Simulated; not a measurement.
# States layer by layer in H/Nb(100)

The density of states of H/Nb(100), projected onto the atoms of each layer (PBE, 5 × 5 k-points in the plane). Symbols along the top name the layers, the dashed line is the Fermi level. The brightest or darkest 1 % of values share one colour.

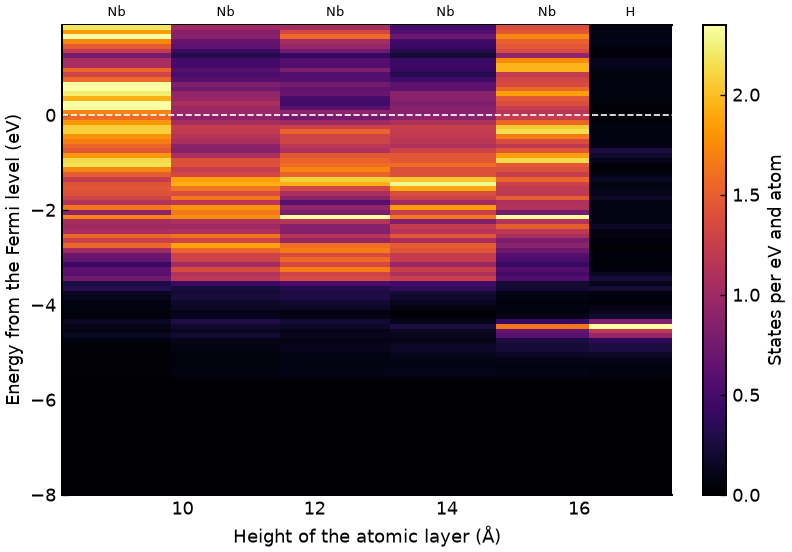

The filled H states in this window gather around −4.6 eV: 68 % of them lie within 0.75 eV of it. Within 1 eV of the Fermi level the Nb layer at 9.0 Å has the most states, 2.01 per eV and atom, and the H layer at 16.8 Å the fewest, 0.08. There is one H atom to 21.8 Å² of surface. H sits on the upper face alone, at bridge sites; whether it would rather sit elsewhere isn't told here. The lower face is bare. Only some of the empty bands were computed, so the map stops below the last of them and may lack states near its top.

Cost of the run (relaxation of atoms and DOS, PBE, Nb10H, 22 atoms, k-mesh 5×5×1, cutoff 420 eV): 6.1 min of wall time on 4 threads of Arm Neoverse V1, shared host.
